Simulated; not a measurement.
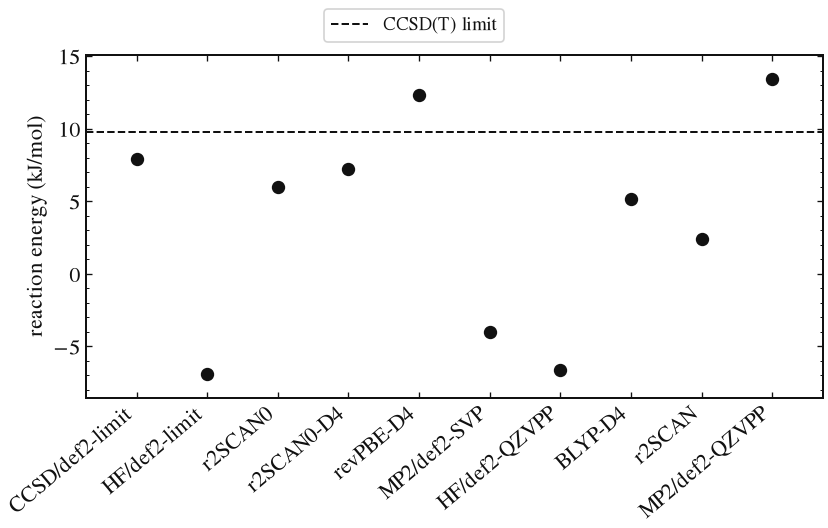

Electronic reaction energy of GeHOCl₃ ([OH][Ge]([Cl])([Cl])[Cl]) + HF (F) → GeHOCl₂F ([OH][Ge]([F])([Cl])[Cl]) + HCl (Cl) (SMILES in brackets) at several levels (functionals in def2-TZVPP unless a basis is named), isolated molecules at PBE0-D4 triple-zeta geometries, minima by their frequencies, no zero-point or thermal terms. The line is frozen-core CCSD(T) at the basis limit (MP2 extrapolated from triple and quadruple zeta, plus CCSD(T) less MP2 in a smaller set). No dispersion term is added to r2SCAN0 and r2SCAN. The distance of MP2/def2-SVP and MP2/def2-QZVPP to the limit includes basis error. The limit lies 5.4 kJ/mol from CCSD(T)/def2-TZVPP, so the line itself is uncertain by a part of that.

Question: What do zero-point energy and temperature add?

Answer: Zero-point change −4.4 kJ/mol; at 298.15 K and 1 bar the CCSD(T) limit plus thermal terms gives an enthalpy of reaction of 4.5 and a free energy of 3.9 kJ/mol (harmonic PBE0-D4 modes, ideal gas).

Question: Which level comes closest to the line (CCSD(T) limit), and which misses most?

Answer: Closest CCSD/def2-limit (7.9 kJ/mol), against 9.8 kJ/mol; farthest HF/def2-limit (−6.9 kJ/mol).

Note: no scalar relativity up to krypton; outer-core shells are correlated without core-valence functions, which makes the correlated values less sure.
